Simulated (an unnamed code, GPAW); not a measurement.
**Geometry or basis: what sets the conductance of a Pt chain with one Al atom in line**

Wanted: T(E) of a Pt chain with one Al atom in line at a relaxed geometry in two programs, beside the unrelaxed structure.

Calculated with GPAW 26.7.0 and the unnamed code; unnamed-code plane waves; relaxation of the junction with the lead ends held, in the first sound run; inputs show where later runs differ.

### 1. Starting point

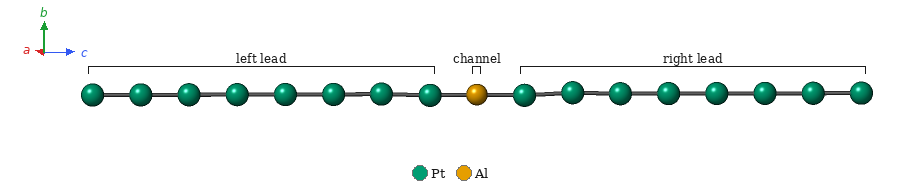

The starting structure, seen from the side, with the c axis across the page (platinum teal, aluminium orange).

The cell holds 17 atoms: 16 Pt and 1 Al. Its edges and angles: a = 9.000 Å, b = 9.000 Å, c = 40.679 Å, α = 90.0°, β = 90.0°, γ = 90.0°. Regions: left lead, 8 atoms (8 Pt); channel, 1 atom (1 Al); right lead, 8 atoms (8 Pt). Vacuum lies along a and b. The structure is stacked along c, and the current runs across the ab planes.

### 2. Relaxation

Transmission follows bond lengths closely, so the atoms between the held lead ends are relaxed first, from a slightly shaken start that lets symmetry break.

Contents of input.yaml:

```yaml
crystal:
  lattice:
    - [9.0, 0.0, 0.0]
    - [0.0, 9.0, 0.0]
    - [0.0, 0.0, 40.6794]
  atoms:
    - { symbol: Pt, position: [0.5, 0.5, 0.0294989602] }
    - { symbol: Pt, position: [0.5, 0.5, 0.0884968805] }
    - { symbol: Pt, position: [0.5, 0.5, 0.1474948008] }
    - { symbol: Pt, position: [0.5, 0.5, 0.2064927211] }
    - { symbol: Pt, position: [0.5, 0.5, 0.2654906415] }
    - { symbol: Pt, position: [0.5, 0.5, 0.3244885618] }
    - { symbol: Pt, position: [0.5036708748, 0.5011281043, 0.3830882671] }
    - { symbol: Pt, position: [0.4957991938, 0.4936845958, 0.4424981477] }
    - { symbol: Al, position: [0.4972981097, 0.4970928135, 0.4998363033] }
    - { symbol: Pt, position: [0.4998271799, 0.4924107239, 0.5581978691] }
    - { symbol: Pt, position: [0.493243848, 0.506198747, 0.6169490465] }
    - { symbol: Pt, position: [0.5, 0.5, 0.6755114382] }
    - { symbol: Pt, position: [0.5, 0.5, 0.7345093585] }
    - { symbol: Pt, position: [0.5, 0.5, 0.7935072789] }
    - { symbol: Pt, position: [0.5, 0.5, 0.8525051992] }
    - { symbol: Pt, position: [0.5, 0.5, 0.9115031195] }
    - { symbol: Pt, position: [0.5, 0.5, 0.9705010398] }
kpoints:
  mp_grid: { grid: [1, 1, 2] }
hamiltonian:
  xc: pbe
scf:
  occupations: { method: fermi_dirac, width: 0.1 }
relax:
  f_tol: 0.03
  max_steps: 80
  constraints: [{ sites: [0, 1, 2, 3, 4, 5, 11, 12, 13, 14, 15, 16] }]
```

Started as:

```console
$ dft run input.yaml --threads 4 --pin off --max-ram 8192MiB --backend cpu --events-out ev --progress --plain --runs-dir out
```

Numbers of over 12 decimals in the logs are rounded to 6 here.

Log:

```text
Engine: dft, aarch64-unknown-linux-gnu
Pseudopotentials: kind: paw
Pseudopotential: Pt, paw, valence charge 18, recommended cutoff 420 eV (normal), Pt.paw
Pseudopotential: Al, paw, valence charge 3, recommended cutoff 420 eV (normal), Al.paw
Functional definition: PBE
  parameter kappa = 0.804
  parameter beta = 0.066725
  exchange = pbe_x(kappa = kappa, mu = beta*pi^2/3)
  correlation = pbe_c(beta = beta)
Crystal: 17 atoms, lattice volume = 3295.031 Å³
Basis set: ecut = 420 eV, 64267 PW (Γ), exchange–correlation on 128×128×576 points (8 copies of the dense FFT grid, shifted against one another)
Bands: 175, of which v1, the nominal top of the filled ones, is band 146 counted from 1 (145 counted from 0)
Symmetry: 1 space group operations
Space group: P1 (ITA 1), of the structure as read, at distance tolerance 1.5e-4 Å
k-points: 2
Non-local potential: Pt, projectors of the file, l = 0: 3, l = 1: 2, l = 2: 2, l = 3: 1
Non-local potential: Al, projectors of the file, l = 0: 2, l = 1: 2, l = 2: 1
PAW form: soft (Blöchl's): semilocal exchange-correlation on the pseudo side does not see the compensation charge
PAW one-centre angular grid: Pt, 590 points (default); XC on 64 Gauss nodes
PAW one-centre angular grid: Al, 110 points (default); XC on 64 Gauss nodes
Initial density: superposition of atomic densities (neutral atoms: chi_scale 0, normalization atom), corrected by the library's trained network
Initial wavefunctions: pseudopotential atomic-orbital guess
Functional: x = pbe(κ = 0.804, μ = 0.219515), c = pbe(β = 0.066725)
SCF iter   1: F=—  HF=-200863.769612 eV  |F-HF|=—  |Δ(HF+E_count)|=         —  Δρ=5.98e-3  dr2=1.03e1  ethr=1.77e-3  ⟨swp⟩=7.0  Hψ=1296  notcnv=0  defer=10
preconditioner: auto → LDOS  [metal: Δε(μ)=0.126 eV  Ē_g=4.520 eV  σ=0.100 eV  W_gap=0.30  n_scr=346 (ndim 8)  ℏωp=8.3 eV  f_vac=0.770  D(μ)=29.62/eV (n_scr^D=112)  β→1.0]
SCF iter   2: F=—  HF=-200863.607523 eV  |F-HF|=—  |Δ(HF+E_count)|=   1.62e-1  Δρ=3.11e-3  dr2=8.88e-1  ethr=1.77e-3  ⟨swp⟩=2.5  Hψ=422  notcnv=0  defer=22
SCF iter   3: F=—  HF=-200863.624673 eV  |F-HF|=—  |Δ(HF+E_count)|=   1.71e-2  Δρ=8.79e-4  dr2=7.06e-2  ethr=3.05e-4  ⟨swp⟩=2.0  Hψ=335  notcnv=0  defer=22
SCF iter   4: F=—  HF=-200863.624451 eV  |F-HF|=—  |Δ(HF+E_count)|=   2.22e-4  Δρ=2.04e-4  dr2=2.49e-3  ethr=2.43e-5  ⟨swp⟩=2.0  Hψ=377  notcnv=0  defer=22
SCF iter   5: F=—  HF=-200863.626840 eV  |F-HF|=—  |Δ(HF+E_count)|=   2.39e-3  Δρ=1.12e-4  dr2=8.63e-4  ethr=8.57e-7  ⟨swp⟩=2.5  Hψ=516  notcnv=0  defer=22
SCF iter   6: F=—  HF=-200863.626808 eV  |F-HF|=—  |Δ(HF+E_count)|=   3.26e-5  Δρ=4.68e-5  dr2=1.63e-4  ethr=2.96e-7  ⟨swp⟩=2.0  Hψ=490  notcnv=0  defer=22
SCF iter   7: F=—  HF=-200863.626846 eV  |F-HF|=—  |Δ(HF+E_count)|=   3.86e-5  Δρ=2.39e-5  dr2=4.34e-5  ethr=5.60e-8  ⟨swp⟩=2.0  Hψ=330  notcnv=0  defer=22
SCF iter   8: F=-200863.626850 eV  HF=-200863.626858 eV  |F-HF|=7.61e-6  |Δ(HF+E_count)|=   1.14e-5  Δρ=1.09e-5  dr2=9.84e-6  ethr=7.73e-9  ⟨swp⟩=4.0  Hψ=930  notcnv=0
SCF 1 converged in 8 iterations: F = -200863.626850 eV  dr2 = 9.84e-6
  greatest PAW one-centre occupation: 1.000 electrons in one spin orbital (limit 2), on the Pt atom at site 4 (counted from 0), in its partial waves of l = 0
relax step   1: F+E_penalty+E_count = -200863.62685011 eV  Δ(F+E_penalty+E_count) = +0.000e0 eV  max|allowed force component| = 1.096e0 eV/Å  Δτ_max = 0.0000 Å  (8 SCF iters, dr2 threshold 2.25e-5 eV, accepted)
Initial density: handed on by an earlier stage of this run
Initial wavefunctions: those handed on with the density
iter 1 solved again at ethr=8.66e-5 eV; its pass at ethr=3.10e-3 eV (dr2=2.52e-1 eV) is discarded
SCF iter   1: F=—  HF=-200863.739357 eV  |F-HF|=—  |Δ(HF+E_count)|=         —  Δρ=2.37e-3  dr2=2.64e-1  ethr=8.66e-5  ⟨swp⟩=1.0  Hψ=899  notcnv=0  defer=17
preconditioner: auto → LDOS  [metal: Δε(μ)=0.117 eV  Ē_g=4.427 eV  σ=0.100 eV  W_gap=0.28  n_scr=346 (ndim 8)  ℏωp=8.3 eV  f_vac=0.776  D(μ)=29.09/eV (n_scr^D=112)  β→1.0]
SCF iter   2: F=—  HF=-200863.724693 eV  |F-HF|=—  |Δ(HF+E_count)|=   1.47e-2  Δρ=1.22e-3  dr2=7.51e-2  ethr=8.66e-5  ⟨swp⟩=2.0  Hψ=629  notcnv=0  defer=17
SCF iter   3: F=—  HF=-200863.712044 eV  |F-HF|=—  |Δ(HF+E_count)|=   1.26e-2  Δρ=4.40e-4  dr2=1.53e-2  ethr=2.58e-5  ⟨swp⟩=2.0  Hψ=578  notcnv=0  defer=17
SCF iter   4: F=—  HF=-200863.711837 eV  |F-HF|=—  |Δ(HF+E_count)|=   2.07e-4  Δρ=1.54e-4  dr2=2.32e-3  ethr=5.25e-6  ⟨swp⟩=2.0  Hψ=540  notcnv=0  defer=17
SCF iter   5: F=—  HF=-200863.711802 eV  |F-HF|=—  |Δ(HF+E_count)|=   3.46e-5  Δρ=5.53e-5  dr2=2.69e-4  ethr=7.98e-7  ⟨swp⟩=2.0  Hψ=382  notcnv=0  defer=17
SCF iter   6: F=-200863.711865 eV  HF=-200863.711875 eV  |F-HF|=9.47e-6  |Δ(HF+E_count)|=   7.28e-5  Δρ=2.09e-5  dr2=3.40e-5  ethr=2.58e-8  ⟨swp⟩=3.0  Hψ=1153  notcnv=0
SCF 2 converged in 6 iterations: F = -200863.711865 eV  dr2 = 3.40e-5
  greatest PAW one-centre occupation: 1.000 electrons in one spin orbital (limit 2), on the Pt atom at site 11 (counted from 0), in its partial waves of l = 0
relax step   2: F+E_penalty+E_count = -200863.71186543 eV  Δ(F+E_penalty+E_count) = -8.502e-2 eV  max|allowed force component| = 3.017e-1 eV/Å  Δτ_max = 0.0829 Å  (6 SCF iters, dr2 threshold 7.51e-5 eV, accepted)
iter 1 solved again at ethr=9.03e-5 eV; its pass at ethr=3.10e-3 eV (dr2=2.63e-1 eV) is discarded
SCF iter   1: F=—  HF=-200863.938790 eV  |F-HF|=—  |Δ(HF+E_count)|=         —  Δρ=3.18e-3  dr2=3.33e-1  ethr=9.03e-5  ⟨swp⟩=1.0  Hψ=1116  notcnv=0  defer=17
eigensolver tolerance schedule calibrated: the retry pair's looser diagonalisation under-reported the residual by θ = 0.21 (0.14/decade); ethr = c·dr2/N_el runs at the constant in force after the calibration composes with the one it found (an armed cap, an earlier calibration), c = 5.4e-2
preconditioner: auto → LDOS  [metal: Δε(μ)=0.065 eV  Ē_g=4.415 eV  σ=0.100 eV  W_gap=0.16  n_scr=346 (ndim 8)  ℏωp=8.3 eV  f_vac=0.775  D(μ)=30.13/eV (n_scr^D=112)  β→1.0]
SCF iter   2: F=—  HF=-200863.912850 eV  |F-HF|=—  |Δ(HF+E_count)|=   2.59e-2  Δρ=2.04e-3  dr2=1.83e-1  ethr=6.15e-5  ⟨swp⟩=2.0  Hψ=642  notcnv=0  defer=17
SCF iter   3: F=—  HF=-200863.861959 eV  |F-HF|=—  |Δ(HF+E_count)|=   5.09e-2  Δρ=3.18e-4  dr2=5.76e-3  ethr=3.38e-5  ⟨swp⟩=2.0  Hψ=608  notcnv=0  defer=17
SCF iter   4: F=—  HF=-200863.863537 eV  |F-HF|=—  |Δ(HF+E_count)|=   1.58e-3  Δρ=1.35e-4  dr2=1.01e-3  ethr=1.07e-6  ⟨swp⟩=2.0  Hψ=614  notcnv=0  defer=17
SCF iter   5: F=—  HF=-200863.863415 eV  |F-HF|=—  |Δ(HF+E_count)|=   1.22e-4  Δρ=4.36e-5  dr2=1.81e-4  ethr=1.87e-7  ⟨swp⟩=2.0  Hψ=593  notcnv=0  defer=17
SCF iter   6: F=—  HF=-200863.863461 eV  |F-HF|=—  |Δ(HF+E_count)|=   4.57e-5  Δρ=1.87e-5  dr2=2.47e-5  ethr=3.35e-8  ⟨swp⟩=2.0  Hψ=497  notcnv=0  defer=17
SCF iter   7: F=—  HF=-200863.863465 eV  |F-HF|=—  |Δ(HF+E_count)|=   3.90e-6  Δρ=9.45e-6  dr2=6.56e-6  ethr=1.05e-9  ⟨swp⟩=4.0  Hψ=1087  notcnv=0
SCF iter   8: F=-200863.863465 eV  HF=-200863.863466 eV  |F-HF|=1.50e-6  |Δ(HF+E_count)|=   1.13e-6  Δρ=5.21e-6  dr2=2.01e-6  ethr=1.05e-9  ⟨swp⟩=3.0  Hψ=822  notcnv=0
SCF 3 converged in 8 iterations: F = -200863.863465 eV  dr2 = 2.01e-6
relax step   3: F+E_penalty+E_count = -200863.86346452 eV  Δ(F+E_penalty+E_count) = -1.516e-1 eV  max|allowed force component| = 9.519e-1 eV/Å  Δτ_max = 0.1491 Å  (8 SCF iters, dr2 threshold 5.69e-6 eV, accepted)
[...]
relax step   4: F+E_penalty+E_count = -200864.03908543 eV  Δ(F+E_penalty+E_count) = -1.756e-1 eV  max|allowed force component| = 7.402e-1 eV/Å  Δτ_max = 0.1999 Å  (7 SCF iters, dr2 threshold 6.86e-5 eV, accepted)
[...]
relax step   5: F+E_penalty+E_count = -200864.09726945 eV  Δ(F+E_penalty+E_count) = -5.818e-2 eV  max|allowed force component| = 2.219e-1 eV/Å  Δτ_max = 0.1953 Å  (7 SCF iters, dr2 threshold 1.00e-4 eV, accepted)
[...]
relax step   6: F+E_penalty+E_count = -200864.11228638 eV  Δ(F+E_penalty+E_count) = -1.502e-2 eV  max|allowed force component| = 3.433e-2 eV/Å  Δτ_max = 0.0872 Å  (8 SCF iters, dr2 threshold 4.43e-6 eV, accepted)
SCF iter   1: F=—  HF=-200864.114591 eV  |F-HF|=—  |Δ(HF+E_count)|=         —  Δρ=6.84e-4  dr2=1.40e-2  ethr=2.32e-4  ⟨swp⟩=3.5  Hψ=649  notcnv=0  defer=17
preconditioner: auto → LDOS  [metal: Δε(μ)=0.025 eV  Ē_g=4.351 eV  σ=0.100 eV  W_gap=0.06  n_scr=346 (ndim 8)  ℏωp=8.3 eV  f_vac=0.774  D(μ)=31.75/eV (n_scr^D=120)  β→1.0]
SCF iter   2: F=—  HF=-200864.113190 eV  |F-HF|=—  |Δ(HF+E_count)|=   1.40e-3  Δρ=4.12e-4  dr2=7.52e-3  ethr=4.81e-6  ⟨swp⟩=2.0  Hψ=671  notcnv=0  defer=17
SCF iter   3: F=—  HF=-200864.111309 eV  |F-HF|=—  |Δ(HF+E_count)|=   1.88e-3  Δρ=8.21e-5  dr2=3.64e-4  ethr=2.58e-6  ⟨swp⟩=2.0  Hψ=571  notcnv=0  defer=17
SCF iter   4: F=—  HF=-200864.111289 eV  |F-HF|=—  |Δ(HF+E_count)|=   1.92e-5  Δρ=3.15e-5  dr2=6.30e-5  ethr=1.25e-7  ⟨swp⟩=2.0  Hψ=517  notcnv=0  defer=17
SCF iter   5: F=—  HF=-200864.113124 eV  |F-HF|=—  |Δ(HF+E_count)|=   1.83e-3  Δρ=1.73e-5  dr2=1.97e-5  ethr=2.16e-8  ⟨swp⟩=2.0  Hψ=516  notcnv=0  defer=17
SCF iter   6: F=—  HF=-200864.113125 eV  |F-HF|=—  |Δ(HF+E_count)|=   1.42e-6  Δρ=7.07e-6  dr2=3.88e-6  ethr=6.77e-9  ⟨swp⟩=2.0  Hψ=482  notcnv=0  defer=17
SCF iter   7: F=—  HF=-200864.113126 eV  |F-HF|=—  |Δ(HF+E_count)|=   3.51e-7  Δρ=3.78e-6  dr2=1.18e-6  ethr=1.33e-9  ⟨swp⟩=1.0  Hψ=333  notcnv=0  defer=17
SCF iter   8: F=—  HF=-200864.113126 eV  |F-HF|=—  |Δ(HF+E_count)|=   5.81e-8  Δρ=1.34e-6  dr2=1.27e-7  ethr=4.04e-10  ⟨swp⟩=2.0  Hψ=337  notcnv=0  defer=17
SCF iter   9: F=-200864.113126 eV  HF=-200864.113126 eV  |F-HF|=1.86e-8  |Δ(HF+E_count)|=   8.93e-9  Δρ=6.21e-7  dr2=3.06e-8  ethr=3.44e-11  ⟨swp⟩=3.0  Hψ=830  notcnv=0
SCF 7 converged in 9 iterations: F = -200864.113126 eV  dr2 = 3.06e-8
relax step   7: F+E_penalty+E_count = -200864.11312563 eV  Δ(F+E_penalty+E_count) = -8.392e-4 eV  max|allowed force component| = 1.254e-2 eV/Å  Δτ_max = 0.0343 Å  (9 SCF iters, accepted)
SCF converged after 9 iterations
Free energy (F): -200864.113126 eV
Harris-Foulkes:  -200864.113126 eV  (|F-HF|=1.86e-8)
Internal energy: -200863.024446 eV  (E = F + TS)
E sigma→0 (E₀):  -200863.568786 eV
Entropy (-TS):   -1.088680 eV (-64.040 meV/atom)
Fermi energy:    -3.832412 eV
--- Per-component energies (eV) ---
  E_band       = -9443.431396
  E_kinetic    = 10192.937013
  E_local      = -96699.669597  (includes V_loc(G=0)·N_el)
  E_nonlocal   = 3242.515271
  E_hartree    = 41639.527933
  E_xc         = -4175.202317
  E_vxc        = -4797.311019  (∫ρ·V_xc dr)
  E_paw        = -151750.720589  (= ΣΔE_a)
  E_vpaw       = -4660.962865  (= ΣTr[D̂ρ^β])
  E_aug_tail   = 0.003091  (compensation charges beyond the density's cutoff)
  E_ewald      = -3312.415251
  E_smearing   = -1.088680  (= −TS)
  E_closure    = 0.000000  (closes the sum)
  Σ components = -200864.113126   (vs F -200864.113126, Δ=0.00e0)
--- Forces (eV/Å), atoms counted from 1 ---
  atom   1  Pt    -0.00464579    -0.01869684    -0.01434825
  atom   2  Pt    -0.00368056    -0.00387513    -0.07425004
  atom   3  Pt     0.01094543     0.02884338    -0.01485724
  atom   4  Pt     0.01496169     0.03173675     0.13641529
  atom   5  Pt     0.00326729     0.01273588     0.18926219
  atom   6  Pt    -0.02363528    -0.04904329     0.31149248
  atom   7  Pt     0.00090479    -0.00019046     0.00036600
  atom   8  Pt    -0.00276441     0.00119032     0.01253614
  atom   9  Al    -0.00038615    -0.00117655     0.00081114
  atom  10  Pt     0.00081560    -0.00403990    -0.01068772
  atom  11  Pt    -0.00287610     0.00152330    -0.00151220
  atom  12  Pt     0.00295499    -0.05284330    -0.31222647
  atom  13  Pt     0.00335874     0.01266483    -0.18948269
  atom  14  Pt     0.00059247     0.03402633    -0.13686737
  atom  15  Pt     0.00270397     0.03024967     0.01449207
  atom  16  Pt     0.00161411    -0.00466043     0.07432031
  atom  17  Pt    -0.00412329    -0.01847776     0.01451853
  max |Σ_I F_I| component: 3.32e-5 eV/Å
--- Relaxed structure (7 steps of the walk, 7 accepted, 0 SCFs on fresh bases) ---
  F+E_penalty+E_count = -200864.11312563 eV   max|allowed force component| = 1.254e-2 eV/Å
  atoms:
    - { symbol: Pt, position: [0.5, 0.5, 0.0294989602] }
    - { symbol: Pt, position: [0.5, 0.5, 0.0884968805] }
    - { symbol: Pt, position: [0.5, 0.5, 0.1474948008] }
    - { symbol: Pt, position: [0.5, 0.5, 0.206493] }
    - { symbol: Pt, position: [0.5, 0.5, 0.265491] }
    - { symbol: Pt, position: [0.5, 0.5, 0.324489] }
    - { symbol: Pt, position: [0.522157, 0.546820, 0.383141] }
    - { symbol: Pt, position: [0.475592, 0.455881, 0.441598] }
    - { symbol: Al, position: [0.500928, 0.500104, 0.499926] }
    - { symbol: Pt, position: [0.506344, 0.450137, 0.558296] }
    - { symbol: Pt, position: [0.500461, 0.551431, 0.616837] }
    - { symbol: Pt, position: [0.5, 0.5, 0.6755114382] }
    - { symbol: Pt, position: [0.5, 0.5, 0.7345093585] }
    - { symbol: Pt, position: [0.5, 0.5, 0.7935072789] }
    - { symbol: Pt, position: [0.5, 0.5, 0.8525051992] }
    - { symbol: Pt, position: [0.5, 0.5, 0.911503] }
    - { symbol: Pt, position: [0.5, 0.5, 0.970501] }
```

Run time: 1.8 min. Hardware: 4 threads of Arm Neoverse V2, shared host; peak memory 4.8 GiB; 6.9 min of CPU time.

Relaxation path:

```
step  energy less that of the first step (eV)  largest force component (eV/Å)
   1                                   0.0000                          1.0961
   2                                  -0.0850                          0.3017
   3                                  -0.2366                          0.9519
   4                                  -0.4122                          0.7402
   5                                  -0.4704                          0.2219
   6                                  -0.4854                          0.0343
   7                                  -0.4863                          0.0125
```

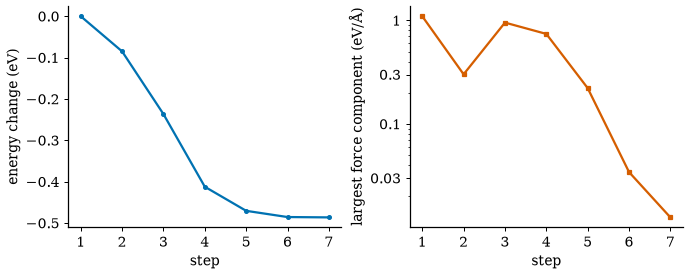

Energy and largest force along the relaxation.

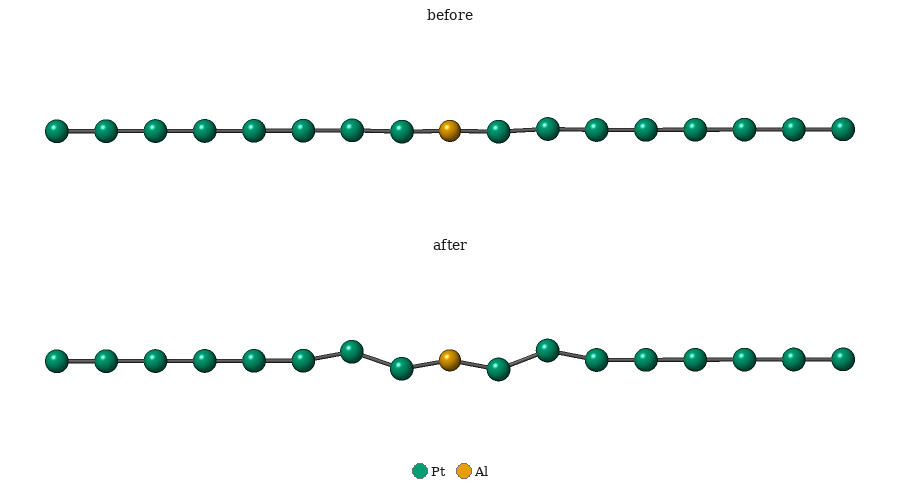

Before and after, at one scale.

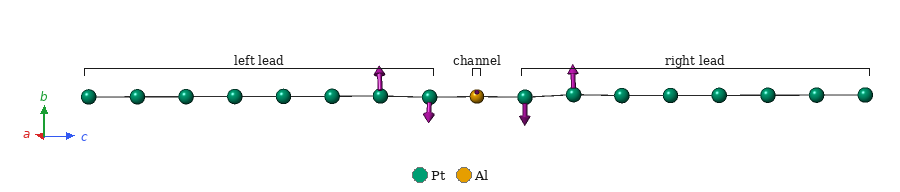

Displacements in the relaxation, exaggerated; the longest in the cell stands for 0.44 Å.

The atoms that moved most (Å):

```
atom      dx      dy      dz  length
 Pt7   0.166   0.411   0.002   0.444
Pt11   0.065   0.407  -0.005   0.412
 Pt8  -0.182  -0.340  -0.037   0.388
Pt10   0.059  -0.380   0.004   0.385
 Al9   0.033   0.027   0.004   0.043
```

Numbers from this step:

```yaml
free_energy: -200864.1131 eV
smearing_term_ts: 1.089 eV
symmetry_operations: 1
```

The relaxation lowered the energy of the cell by 0.486 eV.

[end of part 1 of 4]

[Logs are printed without paths, hosts, clocks, repeated set-up lines and the standing remarks that a program may print on its own settings, such as how far it seeks lower states.]

[Hosts, paths, dates, database ids (printed as entryN), source tags and the programs' standing remarks are cut or masked in the printed files.]
